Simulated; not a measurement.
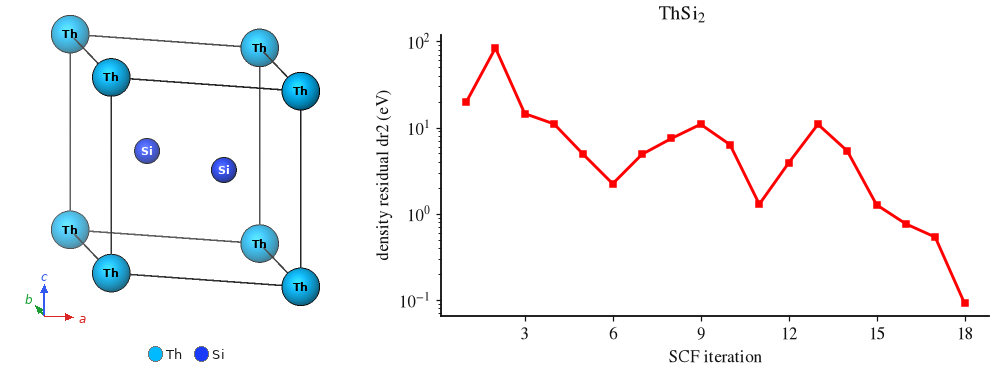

Beside the plot: the structure in its conventional cell.

The plot shows the SCF iterations of a calculation: density residual dr2.

ThSi2 (3 atoms in the cell), run with an electronic-structure code.

```
crystal:
  lattice:
    - [7.79745793, 0.0, 0.0]
    - [-3.89872897, 6.75279665, 0.0]
    - [0.0, 0.0, 7.84843481]
  atoms:
    - { symbol: Th, position: [0.0, 0.0, 0.0] }
    - { symbol: Si, position: [0.3333333333333, 0.6666666666667, 0.5] }
    - { symbol: Si, position: [0.6666666666667, 0.3333333333333, 0.5] }
basis:
  ecutwfc: 420
  ecutrho_ratio: 4
kpoints:
  mp_grid: { grid: [10, 10, 8] }
hamiltonian:
  xc: pbe
scf:
  occupations: { method: gaussian, width: 0.05 }
  max_iter: 100
output:
  forces: true
  stress: true
magnetization:
  noncollinear: true
  spin_orbit: true
```

Launched with:
```bash
dft run input.yaml --threads 4 --pin off --max-ram 8192MiB --backend cpu --events-out ev --progress --plain --runs-dir out
```

Question: Did the calculation converge?

Answer: It was still iterating, at step 18, when the time limit ended it. The residual is still falling at the last step (down to 0.09).

Question: What is the residual at the start and at the end?

Answer: It starts near 20 and ends near 0.09 eV.

Question: What lies behind the failure?

Answer: The input holds a fault, a lattice typed in bohr: crystal.lattice set to [[7.79745793, 0.0, 0.0], [-3.89872897, 6.75279665, 0.0], [0.0, 0.0, 7.84843481]]. The plot doesn't show it to be the cause; the time allowed was short.

The run behind this (3 atoms in its input) was stopped at its time limit after 60 s of wall time on 4 threads of Arm Neoverse V2, with a peak memory of 2.3 GiB. The host was shared, so the time is rough. The program was a development build.
